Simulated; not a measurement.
# ScH5: a trial structure relaxed

Where does this trial cell of ScH5 go when cell and atoms are let free?

Method: DFT PBE, scalar-relativistic, plane waves, PAW.

## Step 1: The starting structure

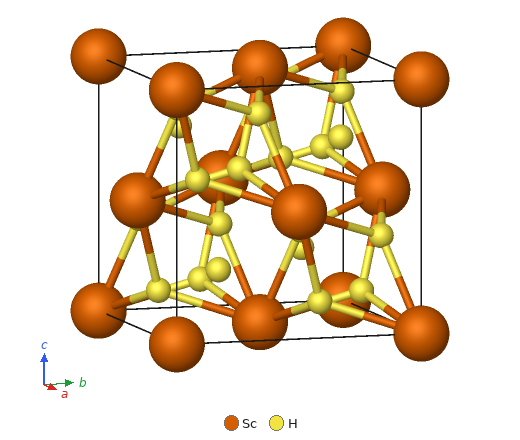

Start, viewed slightly off an axis; scandium orange, hydrogen yellow. Atoms on the faces are drawn again on the opposite ones. The cell drawn here is the conventional one.

Coordinates:

```
Sc H
1.0
     0.00000    3.03219    3.03219
     3.03219    0.00000    3.03219
     3.03219    3.03219    0.00000
Sc H
1 5
Cartesian
  0.0000 0.0000 0.0000
  1.5161 1.5161 1.5161
  3.7902 2.2741 2.2741
  3.7902 3.7902 3.7902
  2.2741 3.7902 2.2741
  2.2741 2.2741 3.7902
```

A structure generator made this guess: species swapped into a database cell of HoCu5 (F-43m, No. 216), with Sc on the Ho sites and H on the Cu sites. Its size is a rough estimate.

## Step 2: A first look at the guess

input.yaml

```yaml
crystal:
  lattice:
    - [0.0, 3.03218819, 3.03218819]
    - [3.03218819, 0.0, 3.03218819]
    - [3.03218819, 3.03218819, 0.0]
  atoms:
    - { symbol: Sc, position: [0.0, 0.0, 0.0] }
    - { symbol: H, position: [0.25, 0.25, 0.25] }
    - { symbol: H, position: [0.125, 0.625, 0.625] }
    - { symbol: H, position: [0.625, 0.625, 0.625] }
    - { symbol: H, position: [0.625, 0.125, 0.625] }
    - { symbol: H, position: [0.625, 0.625, 0.125] }
basis:
  ecutwfc: 420
kpoints:
  mp_grid: { grid: [6, 6, 6] }
hamiltonian:
  xc: pbe
scf:
  occupations: { method: gaussian, width: 0.1 }
  lower_state_search: "off"
output:
  forces: true
  stress: true
  eigenvalues: true
```

Started as:

```sh
> dft run input.yaml --threads 1 --pin off --max-ram 2048MiB --backend cpu --events-out ev --progress --plain --runs-dir out
```

What it wrote (excerpt; [...] marks lines left out):

```text
[...]
SCF converged after 6 iterations
Free energy (F): -2211.267058 eV
[...]
E sigma→0 (E₀):  -2211.260616 eV
Entropy (-TS):   -0.012885 eV (-2.148 meV/atom)
Fermi energy:    2.994082 eV
[...]
--- Forces (eV/Å), atoms counted from 1 ---
  atom   1  Sc    -0.00000000     0.00000000    -0.00000000
  atom   2  H     -0.00000000    -0.00000000     0.00000000
  atom   3  H      0.04792920    -0.04792920    -0.04792920
  atom   4  H      0.04792920     0.04792920     0.04792920
  atom   5  H     -0.04792920     0.04792920    -0.04792920
  atom   6  H     -0.04792920    -0.04792920     0.04792920
[...]
--- Stress (GPa, compression-positive) ---
      -20.736258      -0.000000       0.000000
        0.000000     -20.736258       0.000000
       -0.000000       0.000000     -20.736258
  P = ⅓ Tr σ = -20.7363 GPa (-207.363 kbar)
--- Band table (eV; the first three rows and the last of 16) ---
  k-point 0: bands = ["-46.9903", "-25.5242", "-25.5242", "-25.5242", "-4.5392", "3.0545", "3.0545", "3.0545", "3.1154", "4.8956", "4.8956", "5.9844", "5.9844", "5.9844"]
[...]
```

It took 1.2 s on 1 thread of Arm Neoverse V1, shared host; peak memory 0.29 GiB.

Read-out: pressure -20.7 GPa, largest force 0.08 eV/Å, gap on this mesh none (metal). A guess like this is first relaxed loosely on the coarse mesh.

## Step 3: Rough relaxation on the coarse mesh

input.yaml: that of step 2 with these lines changed.

```diff
@@ -25 +25,6 @@
   eigenvalues: true
+relax:
+  adjacent_minimum: "off"
+  f_tol: 0.04
+  max_steps: 70
+  cell: { stress_tol: 0.4 }
```

Started as:

```sh
> dft run input.yaml --threads 1 --pin off --max-ram 2048MiB --backend cpu --events-out ev --progress --plain --runs-dir out
```

What it wrote:

```text
Warning: RAYON_NUM_THREADS=1 ignored (pool sized by the plan → 1); use --threads N
Engine: dft, aarch64-unknown-linux-gnu
Pseudopotentials: kind: paw
Pseudopotential: Sc, paw, valence charge 11, recommended cutoff 420 eV (normal), Sc.paw
Pseudopotential: H, paw, valence charge 1, recommended cutoff 420 eV (normal), H.paw
Functional definition: PBE
  parameter kappa = 0.804
  parameter beta = 0.06672455060314922
  exchange = pbe_x(kappa = kappa, mu = beta*pi^2/3)
  correlation = pbe_c(beta = beta)
Crystal: 6 atoms, lattice volume = 55.757 Å³
Basis set: ecut = 420 eV, 1067 PW (Γ), exchange–correlation on 60×60×60 points (8 copies of the dense FFT grid, shifted against one another)
Bands: 14, of which v1, the nominal top of the filled ones, is band 8 counted from 1 (7 counted from 0)
Symmetry: 24 space group operations
Space group: F-43m (ITA 216), of the structure as read, at distance tolerance 3.8e-5 Å
k-points: 16 of 216 (time reversal used)
Non-local potential: Sc, projectors of the file, l = 0: 3, l = 1: 2, l = 2: 3, l = 3: 1
Non-local potential: H, projectors of the file, l = 0: 2, l = 1: 1
PAW form: soft (Blöchl's): semilocal exchange-correlation on the pseudo side does not see the compensation charge
PAW one-centre angular grid: Sc, 590 points (default); XC on 64 Gauss nodes
PAW one-centre angular grid: H, 110 points (default); XC on 64 Gauss nodes
Initial density: superposition of atomic densities (neutral atoms: chi_scale 0, normalization atom), corrected by the library's trained network
Initial wavefunctions: pseudopotential atomic-orbital guess
Functional: x = pbe(κ = 0.804, μ = 0.2195149727645171), c = pbe(β = 0.06672455060314922)
SCF iter   1: F=—  HF=-2211.317509 eV  |F-HF|=—  |Δ(HF+E_count)|=         —  Δρ=1.57e-2  dr2=2.17e-1  ethr=1.77e-3  ⟨swp⟩=3.9  Hψ=1067  notcnv=0
preconditioner: auto → Kerker (q_TF=auto, 2.216 Å⁻¹)  [metal: Δε(μ)=0.062 eV  Ē_g=5.025 eV  σ=0.100 eV  W_gap=0.33  n_scr=14 (ndim 8)  ℏωp=14.1 eV  f_vac=0.000  D(μ)=2.37/eV (n_scr^D=14)]
SCF iter   2: F=—  HF=-2211.285228 eV  |F-HF|=—  |Δ(HF+E_count)|=   3.23e-2  Δρ=9.13e-3  dr2=7.78e-2  ethr=1.36e-3  ⟨swp⟩=1.9  Hψ=381  notcnv=0  defer=14
SCF iter   3: F=—  HF=-2211.267024 eV  |F-HF|=—  |Δ(HF+E_count)|=   1.82e-2  Δρ=9.36e-4  dr2=7.05e-4  ethr=4.86e-4  ⟨swp⟩=2.0  Hψ=312  notcnv=0  defer=20
SCF iter   4: F=—  HF=-2211.267057 eV  |F-HF|=—  |Δ(HF+E_count)|=   3.39e-5  Δρ=3.20e-4  dr2=4.43e-5  ethr=4.41e-6  ⟨swp⟩=2.2  Hψ=257  notcnv=0  defer=20
SCF iter   5: F=—  HF=-2211.267058 eV  |F-HF|=—  |Δ(HF+E_count)|=   5.26e-7  Δρ=4.20e-5  dr2=1.10e-6  ethr=2.77e-7  ⟨swp⟩=1.9  Hψ=270  notcnv=0  defer=20
SCF iter   6: F=-2211.267058 eV  HF=-2211.267058 eV  |F-HF|=1.13e-9  |Δ(HF+E_count)|=   3.44e-7  Δρ=7.48e-6  dr2=4.05e-8  ethr=6.25e-10  ⟨swp⟩=7.9  Hψ=941  notcnv=0
SCF 1 converged in 6 iterations: F = -2211.267058 eV  dr2 = 4.05e-8
relax step   1: F+E_penalty+E_count = -2211.26705828 eV  Δ(F+E_penalty+E_count) = +0.000e0 eV  max|allowed force component| = 4.793e-2 eV/Å  Δτ_max = 0.0000 Å  P = -20.736 GPa  Ω = 55.757 Å³  (6 SCF iters, dr2 threshold 1.00e-7 eV, accepted)
Crystal: 6 atoms, lattice volume = 47.993 Å³
Basis set: ecut = 420 eV, 941 PW (Γ), exchange–correlation on 60×60×60 points (8 copies of the dense FFT grid, shifted against one another)
Initial density: handed on by an earlier stage of this run
Initial wavefunctions: those handed on with the density
iter 1 solved again at ethr=5.43e-5 eV; its pass at ethr=3.10e-3 eV (dr2=8.69e-3 eV) is discarded
SCF iter   1: F=—  HF=-2212.253431 eV  |F-HF|=—  |Δ(HF+E_count)|=         —  Δρ=4.89e-3  dr2=8.76e-3  ethr=5.43e-5  ⟨swp⟩=1.0  Hψ=1294  notcnv=0
preconditioner: auto → Kerker (q_TF=auto, 2.272 Å⁻¹)  [metal: Δε(μ)=0.055 eV  Ē_g=6.062 eV  σ=0.100 eV  W_gap=0.30  n_scr=14 (ndim 8)  ℏωp=15.2 eV  f_vac=0.000  D(μ)=2.17/eV (n_scr^D=14)]
SCF iter   2: F=—  HF=-2212.252797 eV  |F-HF|=—  |Δ(HF+E_count)|=   6.34e-4  Δρ=2.95e-3  dr2=3.37e-3  ethr=5.43e-5  ⟨swp⟩=1.0  Hψ=224  notcnv=0
SCF iter   3: F=—  HF=-2212.252423 eV  |F-HF|=—  |Δ(HF+E_count)|=   3.74e-4  Δρ=2.74e-4  dr2=3.12e-5  ethr=2.11e-5  ⟨swp⟩=1.6  Hψ=263  notcnv=0
SCF iter   4: F=—  HF=-2212.252434 eV  |F-HF|=—  |Δ(HF+E_count)|=   1.08e-5  Δρ=3.84e-5  dr2=8.54e-7  ethr=1.95e-7  ⟨swp⟩=2.1  Hψ=292  notcnv=0
iter 5 did not close the SCF: its close was put off for the readings that it lacked (scf_convergence_deferred on its scf_iter line)
SCF iter   5: F=-2212.252434 eV  HF=-2212.252434 eV  |F-HF|=1.39e-9  |Δ(HF+E_count)|=   1.10e-7  Δρ=9.51e-6  dr2=4.33e-8  ethr=5.33e-9  ⟨swp⟩=2.1  Hψ=291  notcnv=0
SCF iter   6: F=-2212.252434 eV  HF=-2212.252434 eV  |F-HF|=4.84e-10  |Δ(HF+E_count)|=   1.16e-8  Δρ=1.55e-6  dr2=1.45e-9  ethr=2.70e-10  ⟨swp⟩=1.9  Hψ=633  notcnv=0
SCF 2 converged in 6 iterations: F = -2212.252434 eV  dr2 = 1.45e-9
relax step   2: F+E_penalty+E_count = -2212.25243430 eV  Δ(F+E_penalty+E_count) = -9.854e-1 eV  max|allowed force component| = 1.975e-2 eV/Å  Δτ_max = 0.0078 Å  P = -19.088 GPa  Ω = 47.993 Å³  energy of the carried Pulay correction = +8.269e-3 eV  (6 SCF iters, dr2 threshold 6.00e-7 eV, accepted)
Crystal: 6 atoms, lattice volume = 40.978 Å³
Basis set: ecut = 420 eV, 821 PW (Γ), exchange–correlation on 60×60×60 points (8 copies of the dense FFT grid, shifted against one another)
iter 1 solved again at ethr=5.45e-5 eV; its pass at ethr=3.10e-3 eV (dr2=8.73e-3 eV) is discarded
SCF iter   1: F=—  HF=-2213.007540 eV  |F-HF|=—  |Δ(HF+E_count)|=         —  Δρ=5.78e-3  dr2=8.77e-3  ethr=5.45e-5  ⟨swp⟩=1.1  Hψ=1300  notcnv=0
preconditioner: auto → Kerker (q_TF=auto, 2.332 Å⁻¹)  [metal: Δε(μ)=0.047 eV  Ē_g=7.011 eV  σ=0.100 eV  W_gap=0.26  n_scr=14 (ndim 8)  ℏωp=16.4 eV  f_vac=0.000  D(μ)=1.70/eV (n_scr^D=14)]
SCF iter   2: F=—  HF=-2213.007037 eV  |F-HF|=—  |Δ(HF+E_count)|=   5.03e-4  Δρ=3.13e-3  dr2=2.72e-3  ethr=5.45e-5  ⟨swp⟩=1.0  Hψ=224  notcnv=0
SCF iter   3: F=—  HF=-2213.007001 eV  |F-HF|=—  |Δ(HF+E_count)|=   3.66e-5  Δρ=7.46e-4  dr2=1.75e-4  ethr=1.70e-5  ⟨swp⟩=1.0  Hψ=224  notcnv=0
SCF iter   4: F=—  HF=-2213.007001 eV  |F-HF|=—  |Δ(HF+E_count)|=   3.23e-8  Δρ=1.41e-4  dr2=8.92e-6  ethr=1.09e-6  ⟨swp⟩=2.1  Hψ=290  notcnv=0
SCF iter   5: F=-2213.007003 eV  HF=-2213.007003 eV  |F-HF|=6.20e-8  |Δ(HF+E_count)|=   2.64e-6  Δρ=2.77e-5  dr2=3.53e-7  ethr=3.75e-9  ⟨swp⟩=2.1  Hψ=707  notcnv=0
SCF 3 converged in 5 iterations: F = -2213.007003 eV  dr2 = 3.53e-7
relax step   3: F+E_penalty+E_count = -2213.00700330 eV  Δ(F+E_penalty+E_count) = -7.546e-1 eV  max|allowed force component| = 9.086e-3 eV/Å  Δτ_max = 0.0008 Å  P = -14.183 GPa  Ω = 40.978 Å³  energy of the carried Pulay correction = +1.689e-2 eV  (5 SCF iters, dr2 threshold 6.00e-7 eV, accepted)
Crystal: 6 atoms, lattice volume = 34.606 Å³
Basis set: ecut = 420 eV, 645 PW (Γ), exchange–correlation on 60×60×60 points (8 copies of the dense FFT grid, shifted against one another)
iter 1 solved again at ethr=6.43e-5 eV; its pass at ethr=3.10e-3 eV (dr2=1.03e-2 eV) is discarded
SCF iter   1: F=—  HF=-2213.395305 eV  |F-HF|=—  |Δ(HF+E_count)|=         —  Δρ=7.39e-3  dr2=1.03e-2  ethr=6.43e-5  ⟨swp⟩=1.3  Hψ=1326  notcnv=0
preconditioner: auto → none  [metal: Δε(μ)=0.052 eV  Ē_g=8.128 eV  σ=0.100 eV  W_gap=0.28  n_scr=8 (ndim 8)  ℏωp=17.9 eV  f_vac=0.000  D(μ)=1.19/eV (n_scr^D=14)]
SCF iter   2: F=—  HF=-2213.395260 eV  |F-HF|=—  |Δ(HF+E_count)|=   4.52e-5  Δρ=3.86e-3  dr2=2.80e-3  ethr=6.43e-5  ⟨swp⟩=1.0  Hψ=224  notcnv=0
SCF iter   3: F=—  HF=-2213.395285 eV  |F-HF|=—  |Δ(HF+E_count)|=   2.54e-5  Δρ=2.37e-4  dr2=1.70e-5  ethr=1.75e-5  ⟨swp⟩=1.1  Hψ=227  notcnv=0
SCF iter   4: F=—  HF=-2213.395286 eV  |F-HF|=—  |Δ(HF+E_count)|=   1.42e-6  Δρ=3.71e-5  dr2=2.14e-7  ethr=1.06e-7  ⟨swp⟩=1.9  Hψ=252  notcnv=0
iter 5 did not close the SCF: its close was put off for the readings that it lacked (scf_convergence_deferred on its scf_iter line)
SCF iter   5: F=-2213.395287 eV  HF=-2213.395287 eV  |F-HF|=6.43e-10  |Δ(HF+E_count)|=   1.36e-7  Δρ=3.17e-6  dr2=2.50e-9  ethr=1.34e-9  ⟨swp⟩=2.3  Hψ=281  notcnv=0
SCF iter   6: F=-2213.395287 eV  HF=-2213.395287 eV  |F-HF|=1.68e-11  |Δ(HF+E_count)|=  4.56e-10  Δρ=3.83e-7  dr2=3.07e-11  ethr=1.56e-11  ⟨swp⟩=1.0  Hψ=631  notcnv=0
SCF 4 converged in 6 iterations: F = -2213.395287 eV  dr2 = 3.07e-11
relax step   4: F+E_penalty+E_count = -2213.39528661 eV  Δ(F+E_penalty+E_count) = -3.883e-1 eV  max|allowed force component| = 2.146e-2 eV/Å  Δτ_max = 0.0158 Å  P = -3.293 GPa  Ω = 34.606 Å³  energy of the carried Pulay correction = +2.588e-2 eV  (6 SCF iters, dr2 threshold 6.00e-7 eV, accepted)
Crystal: 6 atoms, lattice volume = 33.301 Å³
iter 1 solved again at ethr=5.60e-6 eV; its pass at ethr=3.10e-3 eV (dr2=8.95e-4 eV) is discarded
SCF iter   1: F=—  HF=-2213.411087 eV  |F-HF|=—  |Δ(HF+E_count)|=         —  Δρ=2.13e-3  dr2=8.01e-4  ethr=5.60e-6  ⟨swp⟩=1.8  Hψ=1272  notcnv=0
preconditioner: auto → none  [metal: Δε(μ)=0.068 eV  Ē_g=8.367 eV  σ=0.100 eV  W_gap=0.36  n_scr=8 (ndim 8)  ℏωp=18.2 eV  f_vac=0.000  D(μ)=1.06/eV (n_scr^D=8)]
SCF iter   2: F=—  HF=-2213.411100 eV  |F-HF|=—  |Δ(HF+E_count)|=   1.26e-5  Δρ=1.11e-3  dr2=2.24e-4  ethr=5.00e-6  ⟨swp⟩=1.0  Hψ=224  notcnv=0
SCF iter   3: F=—  HF=-2213.411105 eV  |F-HF|=—  |Δ(HF+E_count)|=   5.16e-6  Δρ=4.81e-5  dr2=5.69e-7  ethr=1.40e-6  ⟨swp⟩=1.2  Hψ=238  notcnv=0
iter 4 did not close the SCF: its close was put off for the readings that it lacked (scf_convergence_deferred on its scf_iter line)
SCF iter   4: F=-2213.411105 eV  HF=-2213.411105 eV  |F-HF|=2.03e-10  |Δ(HF+E_count)|=  9.63e-10  Δρ=9.29e-6  dr2=1.74e-8  ethr=3.56e-9  ⟨swp⟩=2.2  Hψ=283  notcnv=0
iter 5 did not close the SCF: its close was put off for the readings that it lacked (scf_convergence_deferred on its scf_iter line)
SCF iter   5: F=-2213.411105 eV  HF=-2213.411105 eV  |F-HF|=3.64e-11  |Δ(HF+E_count)|=   6.11e-9  Δρ=9.22e-7  dr2=2.03e-10  ethr=1.09e-10  ⟨swp⟩=2.5  Hψ=310  notcnv=0
SCF iter   6: F=-2213.411105 eV  HF=-2213.411105 eV  |F-HF|=4.55e-12  |Δ(HF+E_count)|=  2.14e-11  Δρ=1.68e-7  dr2=3.44e-12  ethr=1.27e-12  ⟨swp⟩=1.0  Hψ=591  notcnv=0
SCF 5 converged in 6 iterations: F = -2213.411105 eV  dr2 = 3.44e-12
relax step   5: F+E_penalty+E_count = -2213.41110520 eV  Δ(F+E_penalty+E_count) = -1.582e-2 eV  max|allowed force component| = 2.697e-3 eV/Å  Δτ_max = 0.0174 Å  P = +0.251 GPa  Ω = 33.301 Å³  energy of the carried Pulay correction = +2.787e-2 eV  (6 SCF iters, dr2 threshold 6.00e-7 eV, accepted)
Basis set: ecut = 420 eV, 645 PW (Γ), exchange–correlation on 50×50×50 points (8 copies of the dense FFT grid, shifted against one another)
Initial wavefunctions: pseudopotential atomic-orbital guess (no wavefunctions were taken with the density)
iter 1 solved again at ethr=1.15e-7 eV; its pass at ethr=3.10e-3 eV (dr2=1.85e-5 eV) is discarded
SCF iter   1: F=—  HF=-2213.402766 eV  |F-HF|=—  |Δ(HF+E_count)|=         —  Δρ=7.74e-4  dr2=1.94e-5  ethr=1.15e-7  ⟨swp⟩=2.0  Hψ=1518  notcnv=0
preconditioner: auto → none  [metal: Δε(μ)=0.073 eV  Ē_g=8.357 eV  σ=0.100 eV  W_gap=0.38  n_scr=8 (ndim 8)  ℏωp=18.2 eV  f_vac=0.000  D(μ)=1.04/eV (n_scr^D=8)]
SCF iter   2: F=—  HF=-2213.402865 eV  |F-HF|=—  |Δ(HF+E_count)|=   9.98e-5  Δρ=3.90e-4  dr2=4.75e-6  ethr=1.15e-7  ⟨swp⟩=2.4  Hψ=289  notcnv=0
SCF iter   3: F=—  HF=-2213.402901 eV  |F-HF|=—  |Δ(HF+E_count)|=   3.53e-5  Δρ=8.32e-6  dr2=6.95e-9  ethr=2.97e-8  ⟨swp⟩=2.0  Hψ=289  notcnv=0
SCF iter   4: F=—  HF=-2213.402901 eV  |F-HF|=—  |Δ(HF+E_count)|=   7.52e-7  Δρ=1.20e-6  dr2=3.92e-10  ethr=4.34e-11  ⟨swp⟩=2.0  Hψ=291  notcnv=0
iter 5 did not close the SCF: its close was put off for the readings that it lacked (scf_convergence_deferred on its scf_iter line)
SCF iter   5: F=-2213.402901 eV  HF=-2213.402901 eV  |F-HF|=9.09e-13  |Δ(HF+E_count)|=  1.73e-11  Δρ=1.26e-7  dr2=2.48e-12  ethr=2.45e-12  ⟨swp⟩=2.6  Hψ=351  notcnv=0
SCF iter   6: F=-2213.402901 eV  HF=-2213.402901 eV  |F-HF|=4.55e-13  |Δ(HF+E_count)|=  2.27e-12  Δρ=1.10e-8  dr2=3.70e-14  ethr=1.00e-12  ⟨swp⟩=1.0  Hψ=512  notcnv=0
SCF 6 converged in 6 iterations: F = -2213.402901 eV  dr2 = 3.70e-14
relax step   6: F+E_penalty+E_count = -2213.40290137 eV  Δ(F+E_penalty+E_count) = +8.204e-3 eV  max|allowed force component| = 3.197e-3 eV/Å  Δτ_max = 0.0000 Å  P = +0.034 GPa  Ω = 33.301 Å³  stress off target by 3.38e-2 GPa  SCF on the basis re-selected at this cell (its energy is not comparable with the rows above)  (6 SCF iters)
basis re-selected at this cell: Δ(F+E_penalty+E_count) = +8.204e-3 eV, ΔP = -0.217 GPa vs the last step (what re-selecting the basis moved, of the pressure what is left beyond the Pulay correction that the steps carried, after the strain that the cell walked since its last selection, with what the two solves' SCF thresholds leave and, on support functions, any second-order correction that the steps lacked; it is no measure of the basis error at this ecutwfc). The dense FFT grid was sized anew with the basis: this SCF ran on 25×25×25 points, the steps before it on 30×30×30, so part of this shift can come from that change (see relax.cell in the input reference). This SCF's stress stands 3.38e-2 GPa from its target on what of the cell is left free (relax.cell.stress_tol is 4.00e-1 GPa) and its largest allowed force component is 3.20e-3 eV/Å (relax.f_tol is 4.00e-2 eV/Å): within both
SCF converged after 6 iterations
Free energy (F): -2213.402901 eV
Harris-Foulkes:  -2213.402901 eV  (|F-HF|=4.55e-13)
Internal energy: -2213.397676 eV  (E = F + TS)
E sigma→0 (E₀):  -2213.400289 eV
Entropy (-TS):   -0.005225 eV (-0.871 meV/atom)
Fermi energy:    7.777721 eV
--- Per-component energies (eV) ---
  E_band       = -165.946153
  E_kinetic    = 330.946568
  E_local      = -846.163768  (includes V_loc(G=0)·N_el)
  E_nonlocal   = 87.797027
  E_hartree    = 284.816113
  E_xc         = -150.714864
  E_vxc        = -189.542507  (∫ρ·V_xc dr)
  E_paw        = -957.469274  (= ΣΔE_a)
  E_vpaw       = -118.610255  (= ΣTr[D̂ρ^β])
  E_aug_tail   = -0.005447  (compensation charges beyond the density's cutoff)
  E_ewald      = -962.604030
  E_smearing   = -0.005225  (= −TS)
  E_closure    = -0.000000  (closes the sum)
  Σ components = -2213.402901   (vs F -2213.402901, Δ=0.00e0)
--- Forces (eV/Å), atoms counted from 1 ---
  atom   1  Sc     0.00000000     0.00000000     0.00000000
  atom   2  H     -0.00000000     0.00000000     0.00000000
  atom   3  H      0.00319719    -0.00319719    -0.00319719
  atom   4  H      0.00319719     0.00319719     0.00319719
  atom   5  H     -0.00319719     0.00319719    -0.00319719
  atom   6  H     -0.00319719    -0.00319719     0.00319719
  max |Σ_I F_I| component: 4.42e-17 eV/Å
--- Stress (GPa, compression-positive) ---
        0.033815      -0.000000      -0.000000
        0.000000       0.033815      -0.000000
       -0.000000      -0.000000       0.033815
  P = ⅓ Tr σ = 0.0338 GPa (0.338 kbar)
--- Band table (eV; the first three rows and the last of 16) ---
  k-point 0: bands = ["-40.4963", "-19.0903", "-19.0903", "-19.0903", "-3.0934", "7.7240", "7.7240", "7.7240", "8.2188", "10.7224", "10.7224", "12.3186", "12.3186", "12.3186"]
  k-point 1: bands = ["-40.4907", "-19.1493", "-19.0966", "-19.0966", "-2.5860", "5.7213", "7.5858", "7.5858", "8.7900", "10.2952", "10.2952", "12.8891", "13.4845", "13.4845"]
  k-point 2: bands = ["-40.4797", "-19.2643", "-19.1093", "-19.1093", "-1.1975", "3.2707", "7.0827", "7.0827", "8.4084", "10.8532", "10.8532", "13.3011", "14.4523", "14.4523"]
  k-point 15: bands = ["-40.4669", "-19.2676", "-19.1993", "-19.1684", "1.4735", "2.2240", "3.3958", "6.7648", "8.9816", "11.9459", "12.0452", "12.3008", "13.4432", "14.4907"]
--- Relaxed structure (5 steps of the walk, 5 accepted, 1 SCFs on fresh bases) ---
  F+E_penalty+E_count = -2213.40290137 eV   max|allowed force component| = 3.197e-3 eV/Å   (the final SCF, on the basis selected at the relaxed cell)
  cell:  # Å, volume = 33.3007 Å³
    - [-3.6692658071690526e-34, 2.553529862729897, 2.553529862729897]
    - [2.553529862729897, 2.5218607248632674e-33, 2.553529862729897]
    - [2.553529862729897, 2.553529862729897, 3.939011072992707e-33]
  atoms:
    - { symbol: Sc, position: [9.237077109828851e-20, 9.833017568527365e-20, -4.4695534402398e-20] }
    - { symbol: H, position: [0.24999999999999997, 0.24999999999999997, 0.24999999999999997] }
    - { symbol: H, position: [0.1324811665724177, 0.622506277809194, 0.6225062778091941] }
    - { symbol: H, position: [0.622506277809194, 0.622506277809194, 0.6225062778091942] }
    - { symbol: H, position: [0.622506277809194, 0.1324811665724177, 0.6225062778091941] }
    - { symbol: H, position: [0.622506277809194, 0.622506277809194, 0.13248116657241793] }
```

Wall time 7.6 s (1 thread of Arm Neoverse V1, shared host); peak memory 0.3 GiB.

Relaxation path:

```
step  energy from step 1 (eV/cell)  largest force component (eV/Å)  pressure (GPa)  volume (Å³)
   1                        0.0000                          0.0479          -20.74        55.76
   2                       -0.9854                          0.0198          -19.09        47.99
   3                       -1.7399                          0.0091          -14.18        40.98
   4                       -2.1282                          0.0215           -3.29        34.61
   5                       -2.1440                          0.0027            0.25        33.30
   6                       -2.1358                          0.0032            0.03        33.30
```

Step 1 is the start. Step 6 repeats the geometry before it on a plane-wave basis chosen anew for that cell, so its energy need not be comparable with the rows above.

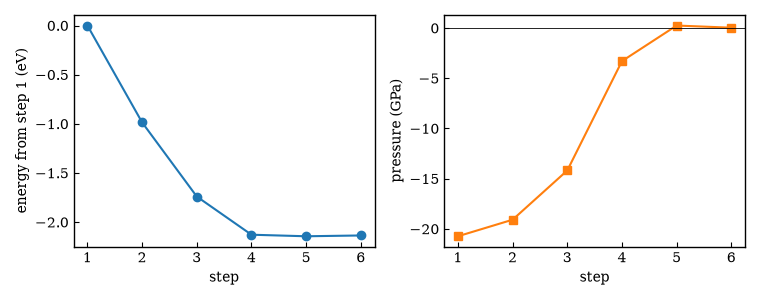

Energy and pressure along the relaxation.

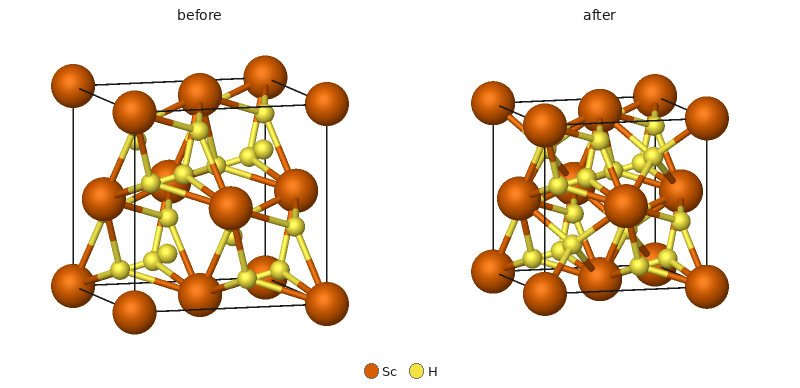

The structure before (left) and after (right) the relaxation, drawn at the same scale.

Lengths and angles in the start's conventional setting:

|  | before | after | change |
| --- | --- | --- | --- |
| a (Å) | 6.064 | 5.107 | -15.8 % |
| b (Å) | 6.064 | 5.107 | -15.8 % |
| c (Å) | 6.064 | 5.107 | -15.8 % |
| volume (Å³/atom) | 9.29 | 5.55 | -40.3 % |
| shortest distance (Å) | 2.144 | 1.770 | -17.5 % |
| space group (0.01 Å) | F-43m | F-43m | same |

Forces and stress were held to the start's 24 operations: a distortion of lower symmetry was not tested.

(Part 1 of 2 ends here.)
